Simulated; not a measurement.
## Single-point calculation, with input and output: SF4 (charge +1)

- system: SF4, charge +1, multiplicity 2
- method: MP2/def2-SVP, UHF

The geometry was optimised with B3LYP/def2-SVP.

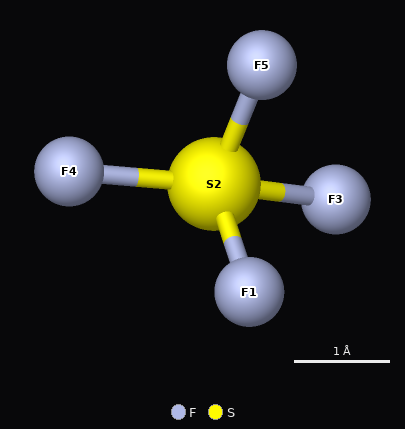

The structure (ball-and-stick view, seen at a tilt; atoms are numbered from 1 in the order of the input).

## The input
```yaml
crystal:
  periodic: [false, false, false]
  atoms:
    - {symbol: F, position_ang: [-0.580614, -0.120802, 1.246202]}
    - {symbol: S, position_ang: [0.040675, -0.227163, -0.154479]}
    - {symbol: F, position_ang: [1.510437, -0.627205, 0.348153]}
    - {symbol: F, position_ang: [-1.352057, -0.257291, -0.949629]}
    - {symbol: F, position_ang: [0.381560, 1.232360, -0.490347]}
basis:
  gaussian: {orbitals: def2-SVP}
total_charge: 1
magnetization: {spin_polarized: true, initial_magnetization: 1}
correlation: {method: mp2, frozen_orbitals: {F: 1, S: 5}}
```

Machine: 1 thread of Arm Neoverse V1, 112 GiB of memory available, shared host.

Launch command:
```bash
dft run job.yaml --threads 1 --pin off --max-ram 3480MiB --events-out events.jsonl --progress --plain --runs-dir runs
```

## The program's output
```
Functional definition: HF
  name "HF"
  exchange = exact_x
  correlation = 0
672 factors; integrals over basis functions are off by at most 1.0e-3 eV
mean field evaluation 1: about -21605.0351 eV, gradient 4.6e1 eV
mean field evaluation 2: about -21605.1259 eV, gradient 4.6e1 eV
mean field evaluation 4: about -21612.9531 eV, gradient 3.2e0 eV
mean field evaluation 8: about -21613.1095 eV, gradient 4.4e-1 eV
mean field evaluation 16: about -21613.1142 eV, gradient 3.5e-6 eV
mean field -21613.11419569 eV, -794.2672967967 hartree, gradient 3.5e-6 eV, S^2 0.787429; 0 other end points of the search recorded, 0 dependent functions left out
9 core orbitals not correlated: weight in the atoms' cores, before any rotation towards them, 1.000 or more for the frozen orbitals, at most 0.000 for the correlated occupied ones
reference -21613.11419569 eV, -794.2672967967 hartree; 17, 16 occupied and 48, 49 virtual orbitals, 672 factors
second order -24.23564516 eV of doubles, -0.00000000 eV of singles
Total energy: -21637.34984085 eV, -795.1579403288 hartree
```

## Results in brief

```csv
quantity,value
outcome,converged
total energy,−795.157940 hartree
SCF energy,−794.267297 hartree
MP2 energy,−795.157940 hartree
correlation energy,−0.890644 hartree
basis functions,74
⟨S²⟩,0.787
SCF solution under orbital rotations,stable
wall time,1.5 s
peak memory,0.14 GiB
```
